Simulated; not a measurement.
# bcc V(110) / bcc Cr(110) interface: specific resistance

Aim: the specific resistance of the bcc V(110) / bcc Cr(110) interface.

Method: plane-wave DFT, PBE, PAW files; ballistic transport by layer matching (Landauer), zero bias; PAW set soft_1, in the first sound run; inputs show where later runs differ.

### 1. Set-up

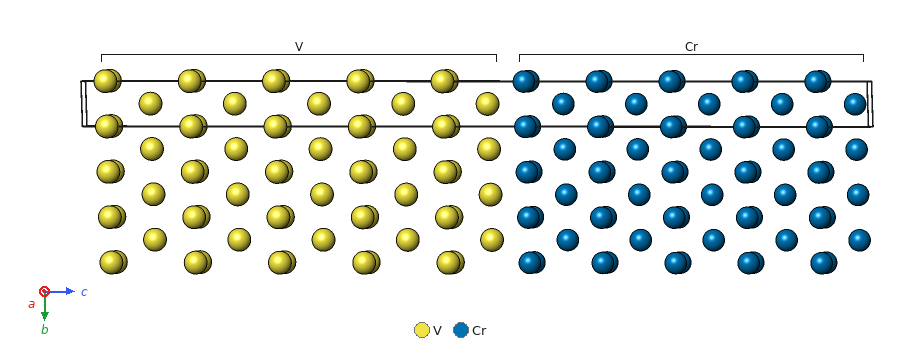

Start, viewed from the side, with the c axis across the page; vanadium yellow, chromium blue. 1×4×1 cells are drawn. Some periodic images of atoms are drawn too.

The cell holds 20 atoms: 10 V and 10 Cr. Its edges and angles: a = 2.559 Å, b = 2.559 Å, c = 41.862 Å, α = 90.0°, β = 90.0°, γ = 109.5°. It derives from V and Cr. Regions: V, 10 atoms (10 V); Cr, 10 atoms (10 Cr). The structure's axis is c.

### 2. Transmission: PBE

Both metals share one in-plane lattice, the mean of the two, each at its own atomic volume. The two leads are named in the middle of each metal, so that only one of the cell's two interfaces is crossed. The mesh across the current, 50×50, is finer than the density's, because channels open and close sharply across the zone. Energies from -0.27 to 0.27 eV in steps of 0.036 eV cover the slope of the Fermi function at 300 K, so the program can form a conductance.

input.yaml reads:

```yaml
crystal:
  lattice:
    - [1.477475, -2.0894651831, 0.0]
    - [1.477475, 2.0894651831, 0.0]
    - [0.0, 0.0, 41.8617830098]
  atoms:
    - { symbol: V, position: [0.0, 0.0, 0.0238881368] }
    - { symbol: V, position: [0.5, 0.5, 0.0774892461] }
    - { symbol: V, position: [0.0, 0.0, 0.1310903554] }
    - { symbol: V, position: [0.5, 0.5, 0.1846914647] }
    - { symbol: V, position: [0.0, 0.0, 0.238292574] }
    - { symbol: V, position: [0.5, 0.5, 0.2918936833] }
    - { symbol: V, position: [0.0, 0.0, 0.3454947926] }
    - { symbol: V, position: [0.5, 0.5, 0.3990959019] }
    - { symbol: V, position: [0.0, 0.0, 0.4526970112] }
    - { symbol: V, position: [0.5, 0.5, 0.5062981204] }
    - { symbol: Cr, position: [0.0, 0.0, 0.5562981204] }
    - { symbol: Cr, position: [0.5, 0.5, 0.6026970112] }
    - { symbol: Cr, position: [0.0, 0.0, 0.6490959019] }
    - { symbol: Cr, position: [0.5, 0.5, 0.6954947926] }
    - { symbol: Cr, position: [0.0, 0.0, 0.7418936833] }
    - { symbol: Cr, position: [0.5, 0.5, 0.788292574] }
    - { symbol: Cr, position: [0.0, 0.0, 0.8346914647] }
    - { symbol: Cr, position: [0.5, 0.5, 0.8810903554] }
    - { symbol: Cr, position: [0.0, 0.0, 0.9274892461] }
    - { symbol: Cr, position: [0.5, 0.5, 0.9738881368] }
kpoints:
  mp_grid: { grid: [15, 15, 1] }
hamiltonian:
  xc: pbe
  pseudopotentials: { kind: paw, paw: { folder: soft_1 } }
scf:
  occupations: { method: fermi_dirac, width: 0.1 }
output:
  transmission:
    leads: [[4, 5], [14, 15]]
    kmesh: [50, 50]
    e_range: [-0.27, 0.27]
    de: 0.036
  write_potential: true
  write_density: true
  volumetric_format: npy
  elf: true
```

Started as:

```sh
$ dft run input.yaml --threads 4 --pin off --max-ram 15360MiB --backend cpu --events-out ev --progress --plain --runs-dir out
```

Numbers of over 12 decimals in the logs are rounded to 6 here.

Log:

```text
Engine: dft, aarch64-unknown-linux-gnu
Pseudopotentials: kind: paw
Pseudopotential: V, paw, valence charge 13, recommended cutoff 420 eV (normal), soft_1/V.paw
Pseudopotential: Cr, paw, valence charge 14, recommended cutoff 420 eV (normal), soft_1/Cr.paw
Functional definition: PBE
  parameter kappa = 0.804
  parameter beta = 0.066725
  exchange = pbe_x(kappa = kappa, mu = beta*pi^2/3)
  correlation = pbe_c(beta = beta)
Crystal: 20 atoms, lattice volume = 258.466 Å³
Basis set: ecut = 420 eV, 5013 PW (Γ)
Bands: 162, of which v1, the nominal top of the filled ones, is band 135 counted from 1 (134 counted from 0)
Symmetry: 8 space group operations
Space group: Cmme (ITA 67), of the structure as read, at distance tolerance 6.4e-5 Å
k-points: 64 of 225
Non-local potential: V, projectors of the file, l = 0: 3, l = 1: 2, l = 2: 3, l = 3: 1
Non-local potential: Cr, projectors of the file, l = 0: 3, l = 1: 2, l = 2: 3, l = 3: 1
PAW form: soft (Blöchl's): semilocal exchange-correlation on the pseudo side does not see the compensation charge
PAW one-centre angular grid: V, 590 points (default); XC on 64 Gauss nodes
PAW one-centre angular grid: Cr, 590 points (default); XC on 64 Gauss nodes
Initial density: superposition of atomic densities (chi_scale 0.1, normalization cell, long waves of neutral atoms (reshape's long-wave potential 4.62 eV rms, cloud 2.92 Å wide))
Initial wavefunctions: pseudopotential atomic-orbital guess
Functional: x = pbe(κ = 0.804, μ = 0.219515), c = pbe(β = 0.066725)
SCF iter   1: F=—  HF=-62945.994117 eV  |F-HF|=—  |Δ(HF+E_count)|=         —  Δρ=3.14e-1  dr2=1.05e4  ethr=3.10e-3  ⟨swp⟩=5.7  Hψ=35602  notcnv=0
preconditioner: auto → Kerker (q_TF=auto, 2.748 Å⁻¹)  [metal: Δε(μ)=0.002 eV  Ē_g=3.595 eV  σ=0.100 eV  W_gap=0.00  n_scr=80 (ndim 8)  ℏωp=24.2 eV  f_vac=0.000  D(μ)=26.13/eV (n_scr^D=332)]
SCF iter   2: F=—  HF=-62913.267035 eV  |F-HF|=—  |Δ(HF+E_count)|=    3.27e1  Δρ=1.60e-1  dr2=4.31e3  ethr=3.10e-3  ⟨swp⟩=4.1  Hψ=25893  notcnv=0
SCF iter   3: F=—  HF=-62901.984388 eV  |F-HF|=—  |Δ(HF+E_count)|=    1.13e1  Δρ=2.62e-2  dr2=1.41e2  ethr=3.10e-3  ⟨swp⟩=7.3  Hψ=28091  notcnv=0  defer=7
SCF iter   4: F=—  HF=-62901.612428 eV  |F-HF|=—  |Δ(HF+E_count)|=   3.72e-1  Δρ=7.42e-3  dr2=6.95e0  ethr=3.10e-3  ⟨swp⟩=6.0  Hψ=21868  notcnv=0  defer=6
SCF iter   5: F=—  HF=-62901.582891 eV  |F-HF|=—  |Δ(HF+E_count)|=   2.95e-2  Δρ=2.69e-3  dr2=3.04e-1  ethr=2.58e-3  ⟨swp⟩=4.0  Hψ=14531  notcnv=0  defer=18
SCF iter   6: F=—  HF=-62901.582503 eV  |F-HF|=—  |Δ(HF+E_count)|=   3.87e-4  Δρ=9.56e-4  dr2=4.55e-2  ethr=1.13e-4  ⟨swp⟩=3.2  Hψ=12480  notcnv=0  defer=17
SCF iter   7: F=—  HF=-62901.582636 eV  |F-HF|=—  |Δ(HF+E_count)|=   1.33e-4  Δρ=3.21e-4  dr2=2.23e-3  ethr=1.68e-5  ⟨swp⟩=1.7  Hψ=11095  notcnv=0  defer=4
SCF iter   8: F=—  HF=-62901.582650 eV  |F-HF|=—  |Δ(HF+E_count)|=   1.42e-5  Δρ=6.15e-5  dr2=5.25e-4  ethr=8.26e-7  ⟨swp⟩=2.1  Hψ=11483  notcnv=0  defer=3
SCF iter   9: F=—  HF=-62901.582635 eV  |F-HF|=—  |Δ(HF+E_count)|=   1.48e-5  Δρ=2.36e-5  dr2=4.48e-5  ethr=1.95e-7  ⟨swp⟩=1.5  Hψ=11104  notcnv=0  defer=1
SCF iter  10: F=—  HF=-62901.582956 eV  |F-HF|=—  |Δ(HF+E_count)|=   3.21e-4  Δρ=6.97e-6  dr2=1.57e-6  ethr=1.66e-8  ⟨swp⟩=2.0  Hψ=11344  notcnv=0
SCF iter  11: F=-62901.582956 eV  HF=-62901.582956 eV  |F-HF|=3.67e-8  |Δ(HF+E_count)|=   2.84e-8  Δρ=2.54e-6  dr2=3.71e-8  ethr=3.70e-11  ⟨swp⟩=11.4  Hψ=44038  notcnv=0
SCF 1 converged in 11 iterations: F = -62901.582956 eV  dr2 = 3.71e-8
  greatest PAW one-centre occupation: 1.000 electrons in one spin orbital (limit 2), on the Cr atom at site 18 (counted from 0), in its partial waves of l = 0
transmission: 1956 of 19530 steps passed
transmission: 3906 of 19530 steps passed
[...]
transmission: 19530 of 19530 steps passed
SCF converged after 11 iterations
Free energy (F): -62901.582956 eV
Harris-Foulkes:  -62901.582956 eV  (|F-HF|=3.67e-8)
Internal energy: -62900.801047 eV  (E = F + TS)
E sigma→0 (E₀):  -62901.192002 eV
Entropy (-TS):   -0.781909 eV (-39.095 meV/atom)
Fermi energy:    17.214859 eV
--- Per-component energies (eV) ---
  E_band       = -3102.710082
  E_kinetic    = 5973.927076
  E_local      = -43405.995670  (includes V_loc(G=0)·N_el)
  E_nonlocal   = 1231.033361
  E_hartree    = 20420.072279
  E_xc         = -2310.432298
  E_vxc        = -2931.947796  (∫ρ·V_xc dr)
  E_paw        = -23434.171102  (= ΣΔE_a)
  E_vpaw       = -4809.897769  (= ΣTr[D̂ρ^β])
  E_aug_tail   = 0.018346  (compensation charges beyond the density's cutoff)
  E_ewald      = -21375.253039
  E_smearing   = -0.781909  (= −TS)
  E_closure    = 0.000000  (closes the sum)
  Σ components = -62901.582956   (vs F -62901.582956, Δ=0.00e0)
--- Band table (eV; the first three rows and the last of 64) ---
  k-point 0: bands = [... 131 lower, 17.0111, 17.0356, 17.1385, 17.1410, 17.2412, 17.2437, 17.3052, 17.3065, ... 23 higher]
  k-point 1: bands = [... 131 lower, 17.0543, 17.0564, 17.1433, 17.2064, 17.2297, 17.2316, 17.2771, 17.3113, ... 23 higher]
  k-point 2: bands = [... 131 lower, 16.9635, 17.0185, 17.0577, 17.0700, 17.1090, 17.1366, 17.1709, 17.1893, ... 23 higher]
  k-point 63: bands = [... 131 lower, 17.9781, 18.0110, 18.0464, 18.1656, 18.1821, 18.3123, 18.4027, 18.6128, ... 23 higher]
--- Transmission ---
  basis      : 55 plane waves across, 30 finite elements along
  points     : 651, standing for a mesh of 50 x 50
  filling    : by the input's occupations and mesh, since the crystals that have channels conduct as metals do. If one of these is a semiconductor, that mesh has misplaced its level
  energies   : 16 from -0.270000 to 0.270000 eV about the Fermi level, 0.036000 eV apart; the leads are filled to 0.000000 eV, and channels, transmission and decay are at 0.018000 eV
  crystal 0  : V1, at the sites [4, 5], period 2.2438 Å, over 22.44 Å; its Hamiltonian steps by up to 1.1 meV
    offset         : up to 0.0000 Å between an atom of the period and one for which it stands
    filled         : 18.9 meV over the level at which it is neutral
    channels       : 1.512400e0 a spin
    conductance    : 1.9086e15 S/m² at 300 K; may be off by some 0.0 % by where its bands' edges are placed, 1.5 % from the k-mesh, 1.5 % from the distance to neutral
    slowest decay  : 0.0165 /Å at (-0.3000, 0.2800)
  crystal 1  : Cr1, at the sites [14, 15], period 1.9423 Å, over 19.42 Å; its Hamiltonian steps by up to 4.7 meV
    offset         : up to 0.0000 Å between an atom of the period and one for which it stands
    filled         : 22.4 meV under the level at which it is neutral
    channels       : 9.392000e-1 a spin
    conductance    : 1.1555e15 S/m² at 300 K; may be off by some 0.0 % by where its bands' edges are placed, 2.8 % from the k-mesh, 1.7 % from the distance to neutral
    slowest decay  : 0.0065 /Å at (0.3000, 0.2600)
  junction   : crystal 0 to crystal 1, 11.80 to 30.78 Å
    transmission   : 5.504159e-1 a spin
    conductance    : 6.7885e14 S/m² at 300 K (6.9363e14 on every other point, 6.7761e14 on every other energy)
    error estimate : 0.2 % from the energy spacing and 0.4 % from band edges of the leads and from resonances (wavevectors taken as independent; lower de), 3.0 % from the k-mesh, 3.4 % from the steps of its leads' Hamiltonians or their offsets (lay more layers), 0.2 % from the distance to neutral
    resistance     : 7.7844e-4 Ω µm² beyond half of each lead's own
```

It took 8.8 min on 4 threads of Arm Neoverse V1, shared host; peak memory 2.4 GiB.

This run has no spin polarisation, although Cr and V can carry a moment.

Numbers from this step:

- free energy: -62901.5830 eV
- energy at zero smearing: -62901.1920 eV
- Fermi energy: 17.21 eV
- cell area: 6.174 Å²
- step of the lead's potential: 1.1 meV
- ballistic conductance of the lead: 1.91e15 S/m²
- estimated errors of the lead's conductance: 0, 1.5, 1.5 % (band edges, k-mesh, distance from neutral)
- lead conductance per cell: 1.521 G₀
- step of the upper lead's potential: 4.7 meV
- ballistic conductance of the upper lead: 1.16e15 S/m²
- conductance of the junction: 6.79e14 S/m²
- junction conductance per cell: 0.5410 G₀
- estimated errors of the junction's conductance: 0.2, 0.4, 3, 3.4, 0.2 % (energy step, band edges, k-mesh, leads' steps, distance from neutral)
- area resistance that the stack adds (contact term taken off, spin by spin): 0.7784 fΩ m²

Per spin. Transmission, zone mean against energy, zero at the Fermi level:

| energy (eV) | transmission, zone mean |
| --- | --- |
| -0.270 | 0.484 |
| -0.234 | 0.498 |
| -0.198 | 0.503 |
| -0.162 | 0.518 |
| -0.126 | 0.527 |
| -0.090 | 0.530 |
| -0.054 | 0.534 |
| -0.018 | 0.543 |
| 0.018 | 0.550 |
| 0.054 | 0.541 |
| 0.090 | 0.520 |
| 0.126 | 0.502 |
| 0.162 | 0.483 |
| 0.198 | 0.464 |
| 0.234 | 0.456 |
| 0.270 | 0.448 |

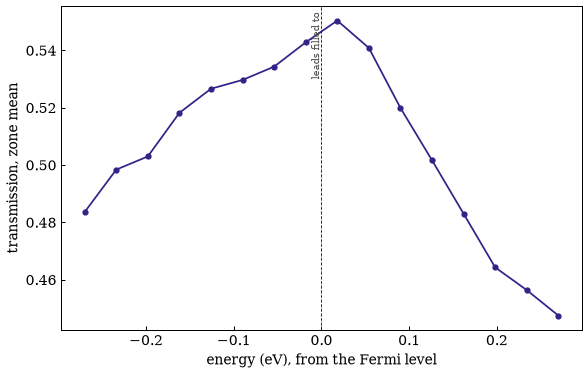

Transmission, zone mean, plotted against energy.

Per spin. Table of open channels, zone mean by energy, zero at the Fermi level:

| energy (eV) | lead | upper lead |
| --- | --- | --- |
| -0.270 | 1.68 | 0.827 |
| -0.234 | 1.68 | 0.836 |
| -0.198 | 1.66 | 0.850 |
| -0.162 | 1.65 | 0.858 |
| -0.126 | 1.64 | 0.859 |
| -0.090 | 1.60 | 0.853 |
| -0.054 | 1.58 | 0.870 |
| -0.018 | 1.55 | 0.905 |
| 0.018 | 1.51 | 0.939 |
| 0.054 | 1.44 | 0.950 |
| 0.090 | 1.37 | 0.986 |
| 0.126 | 1.29 | 1.01 |
| 0.162 | 1.24 | 1.02 |
| 0.198 | 1.18 | 1.07 |
| 0.234 | 1.12 | 1.17 |
| 0.270 | 1.06 | 1.29 |

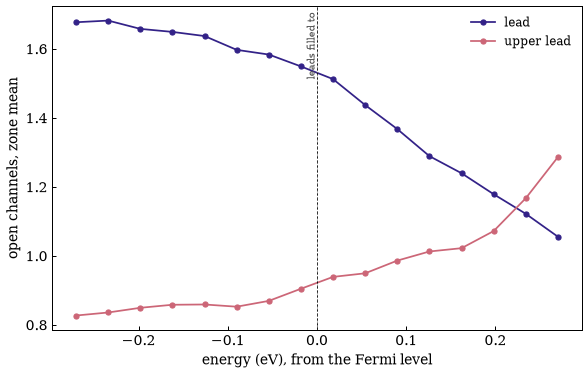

Open channels, zone mean against energy.

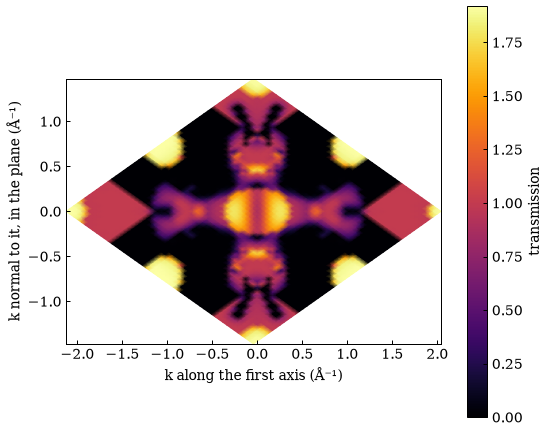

Transmission over k1 and k2. At -0.0180 eV from the Fermi level (the log's summary may quote the solved energy on the other side of it).

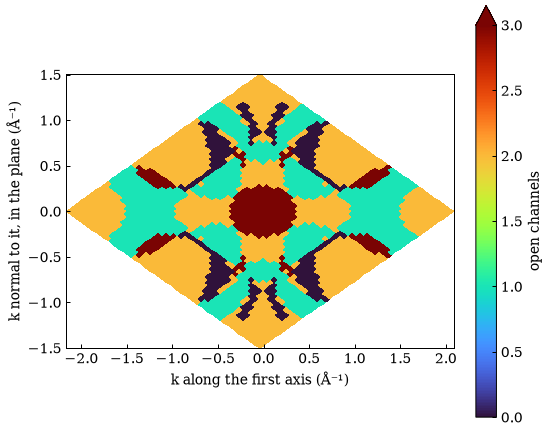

Open channels over k1 and k2. At -0.0180 eV from the Fermi level (the log's summary may quote the solved energy on the other side of it).

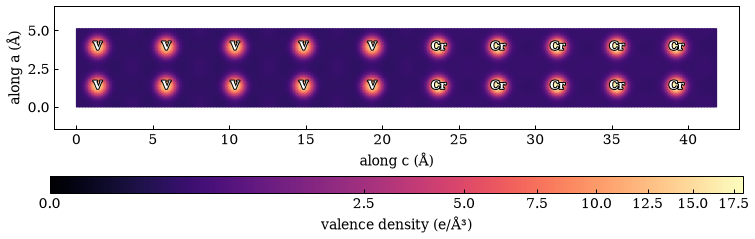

Valence density in the ca plane at fractional y = 0.000, with atoms of V and Cr within 0.2 Å of it. It is the smooth field of the valence electrons, not physical close to the nuclei. The map starts off the cell's origin, so that atoms lie inside it. The colour scale is stretched toward low values.

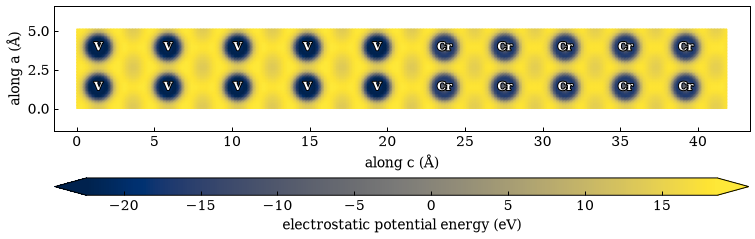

Electrostatic potential energy in the ca plane at fractional y = 0.000, with atoms of V and Cr within 0.2 Å of it. With pseudopotentials it is smooth inside the atoms' cores, unlike the true potential. The map starts off the cell's origin, so that atoms lie inside it.

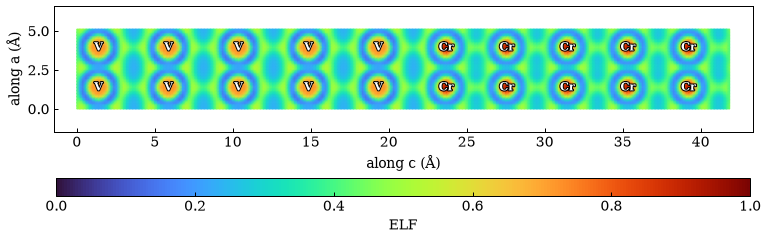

ELF in the ca plane at fractional y = 0.000, with atoms of V and Cr within 0.2 Å of it. It is the smooth field of the valence electrons, not physical close to the nuclei. The map starts off the cell's origin, so that atoms lie inside it.

The larger of the two leads' potential steps is 4.7 meV from period to period, small in itself. The program estimates the junction's conductance to 3 % from the k-mesh, 0.2 % from the leads' distance from neutral and 3.4 % from their steps.

### 3. Resistance: PBE

This step: plane-wave DFT, PBE, PAW files; ballistic transport by layer matching (Landauer), zero bias; specific resistance of one interface, 1/T less the mean of the leads' 1/N; PAW set soft_1.

This step gave:

| Item | Value |
| --- | --- |
| area resistance | 0.7728 fΩ m² |
| T over the leads' mean channel count | 0.4450 |
| twice the interface resistance (2AR, or 2AR* for magnets) | 1.546 fΩ m² |

Twice the interface resistance is 1.55 fΩ m² here.

By hand, with T and the leads' channels N averaged over the energies near the Fermi level: RA = A (h/2e²)(1/T − ½[1/N₁ + 1/N₂]) = 6.174×10⁻²⁰ m² × 12 906 Ω × (1/0.5421 − ½[1/1.521 + 1/0.9158]) = 0.773 fΩ m².

### 4. Transmission: PBE, coarse mesh, least span asked of the mesh across the current 40 Å

The same cell on a mesh a third as fine shows what a quick run would give. To save time only the energies from -0.06 to 0.06 eV are solved. The mesh is 18×18 and the cutoff, the files' own for this level, 420 eV.

This step: plane-wave DFT, PBE, PAW files; ballistic transport by layer matching (Landauer), zero bias; PAW set soft_1.

Edit input.yaml of step 2 so:

```diff
@@ -36,5 +36,5 @@
     leads: [[4, 5], [14, 15]]
-    kmesh: [50, 50]
-    e_range: [-0.27, 0.27]
-    de: 0.036
+    kmesh: [18, 18]
+    e_range: [-0.06, 0.06]
+    de: 0.04
   write_potential: true
@@ -42,2 +42 @@
   volumetric_format: npy
-  elf: true
```

Log:

```text
[...]
Crystal: 20 atoms, lattice volume = 258.466 Å³
Basis set: ecut = 420 eV, 5013 PW (Γ)
Bands: 162, of which v1, the nominal top of the filled ones, is band 135 counted from 1 (134 counted from 0)
Symmetry: 8 space group operations
[...]
k-points: 64 of 225
[...]
SCF iter   1: F=—  HF=-62945.994117 eV  |F-HF|=—  |Δ(HF+E_count)|=         —  Δρ=3.14e-1  dr2=1.05e4  ethr=3.10e-3  ⟨swp⟩=5.7  Hψ=35602  notcnv=0
[...]
SCF iter  11: F=-62901.582956 eV  HF=-62901.582956 eV  |F-HF|=3.67e-8  |Δ(HF+E_count)|=   2.84e-8  Δρ=2.54e-6  dr2=3.71e-8  ethr=3.70e-11  ⟨swp⟩=11.4  Hψ=44038  notcnv=0
SCF 1 converged in 11 iterations: F = -62901.582956 eV  dr2 = 3.71e-8
[...]
transmission: 276 of 2730 steps passed
transmission: 552 of 2730 steps passed
[...]
transmission: 2730 of 2730 steps passed
SCF converged after 11 iterations
Free energy (F): -62901.582956 eV
[...]
Internal energy: -62900.801047 eV  (E = F + TS)
E sigma→0 (E₀):  -62901.192002 eV
Entropy (-TS):   -0.781909 eV (-39.095 meV/atom)
Fermi energy:    17.214859 eV
[...]
--- Band table (eV; the first three rows and the last of 64) ---
  k-point 0: bands = [... 131 lower, 17.0111, 17.0356, 17.1385, 17.1410, 17.2412, 17.2437, 17.3052, 17.3065, ... 23 higher]
  k-point 1: bands = [... 131 lower, 17.0543, 17.0564, 17.1433, 17.2064, 17.2297, 17.2316, 17.2771, 17.3113, ... 23 higher]
  k-point 2: bands = [... 131 lower, 16.9635, 17.0185, 17.0577, 17.0700, 17.1090, 17.1366, 17.1709, 17.1893, ... 23 higher]
  k-point 63: bands = [... 131 lower, 17.9781, 18.0110, 18.0464, 18.1656, 18.1821, 18.3123, 18.4027, 18.6128, ... 23 higher]
--- Transmission ---
  basis      : 55 plane waves across, 30 finite elements along
  points     : 91, standing for a mesh of 18 x 18
[...]
channels       : 1.515432e0 a spin
    conductance    : none, the energies end too early or step too widely for 300 K: set another output.transmission.e_range or a lower de, or, where they end at an eighth of basis.ecutwfc, a higher one
    slowest decay  : 0.0174 /Å at (0.5000, 0.1667)
[...]
channels       : 9.444444e-1 a spin
[...]
slowest decay  : 0.0118 /Å at (-0.4444, 0.0556)
  junction   : crystal 0 to crystal 1, 11.80 to 30.78 Å
    transmission   : 5.226597e-1 a spin
[...]
```

It took 1.9 min on 4 threads; peak memory 2.4 GiB.

The run finished; it serves as a test, and its numbers are not taken as the result.

### 5. Resistance: PBE, coarse mesh

This step: plane-wave DFT, PBE, PAW files; ballistic transport by layer matching (Landauer), zero bias; specific resistance of one interface, 1/T less the mean of the leads' 1/N; PAW set soft_1.

Numbers from this step:

| Property | Result |
| --- | --- |
| area resistance | 0.8148 fΩ m² |
| T over the leads' mean channel count | 0.4343 |
| twice the interface resistance (2AR, or 2AR* for magnets) | 1.630 fΩ m² |

Twice the interface resistance is 1.63 fΩ m² here, against 1.55 in the first run; 43.4 % of the two leads' mean channel count pass, 44.5 % before.

[end of part 1 of 2]

[Logs are printed without paths, hosts, clocks, repeated set-up lines and the standing remarks that a program may print on its own settings, such as how far it seeks lower states.]

[Hosts, paths, dates, database ids (printed as entryN), source tags and the programs' standing remarks are cut or masked in the printed files.]
